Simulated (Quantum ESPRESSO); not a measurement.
# The band structure of GeH

A single layer of GeH with a hexagonal cell, 3.8 Å from its lowest to its highest nuclei, with a = 4.071 Å in the plane. The bands below were calculated in Quantum ESPRESSO with the PBE functional and spin–orbit coupling (a plane-wave cutoff of 1578 eV). Dots are the computed points. Zero is the top of the valence band.

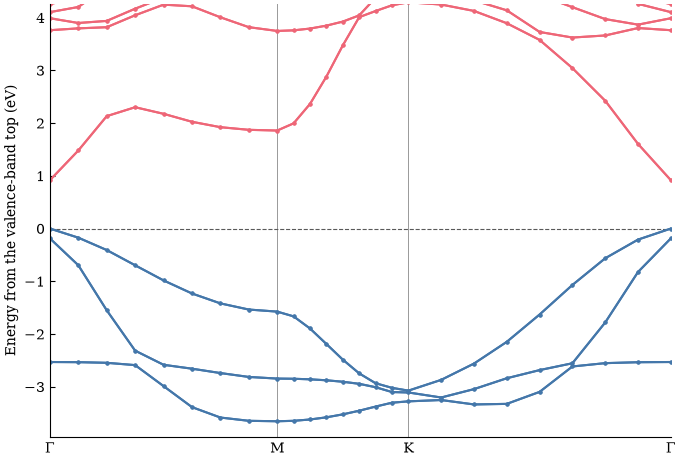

**Where on the path does the valence band peak?** At Γ.

**Where does the lowest empty state lie?** At Γ.

**Is the gap on this path direct, and how large is it?** Direct, 0.92 eV.

Gaps from PBE tend to fall short of measured ones, often by a third or more.

Measured cost of this study's runs, whether or not they are used above (Quantum ESPRESSO's pw.x, PBE, spin-orbit, GeH, 4 atoms, cutoff 116 Ry), all on 4 MPI ranks of Arm Neoverse V2, shared host:

| run | k-mesh | wall time |
| --- | --- | --- |
| SCF | 9×9×1 | 3.4 min |
| bands at fixed density | – | 1.8 min |

Each time is that of one step. Some steps read the files of earlier runs, which need not all be listed here.

[This study's Quantum ESPRESSO runs used version 7.5.]
